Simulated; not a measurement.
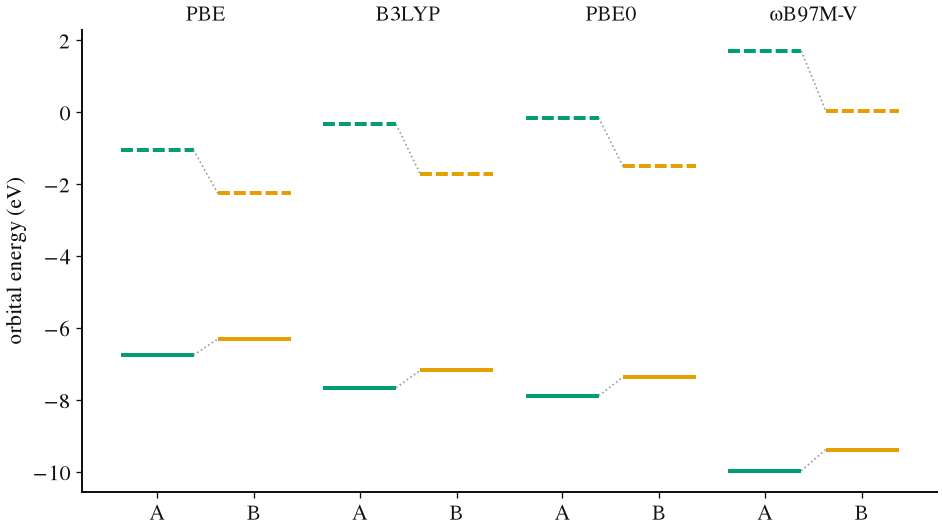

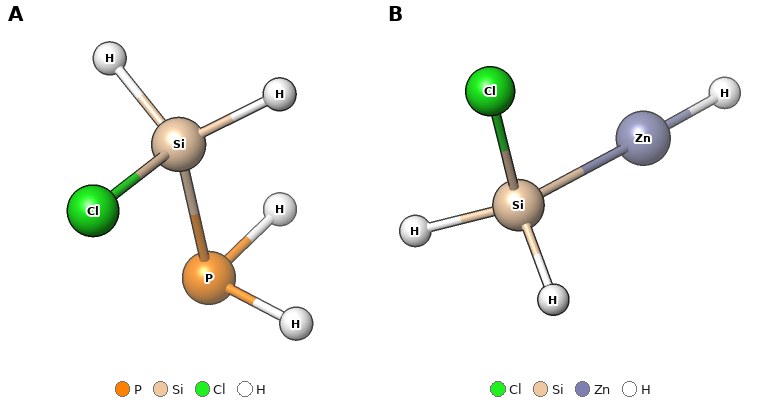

One change: A, SiPH₄Cl (SMILES P[SiH2]Cl), becomes B, ZnSiH₃Cl (SMILES Cl[SiH2][ZnH]). PH₂ on Si is replaced by ZnH. HOMO (solid) and LUMO (dashed) computed in def2-TZVPP at PBE0-D4/def2-TZVP geometries, both minima by their frequencies, gas phase. Empty levels above zero depend strongly on the basis.

Q: What does the change do to HOMO and LUMO?

A: PBE: the HOMO rises by 0.45 eV, the LUMO falls by 1.21 eV, and the separation goes from 5.70 to 4.04 eV. B3LYP: the HOMO rises by 0.49 eV, the LUMO falls by 1.40 eV, and the separation goes from 7.33 to 5.44 eV. PBE0: the HOMO rises by 0.52 eV, the LUMO falls by 1.35 eV, and the separation goes from 7.73 to 5.85 eV. ωB97M-V: the HOMO rises by 0.59 eV, the LUMO falls by 1.66 eV, and the separation goes from 11.68 to 9.43 eV.

Q: Do the functionals agree on the effect?

A: They agree on the direction for both levels; the HOMO shift lies between 0.45 and 0.59 eV and the LUMO shift between −1.66 and −1.21 eV, while the separations themselves differ by up to 6.0 eV between functionals.
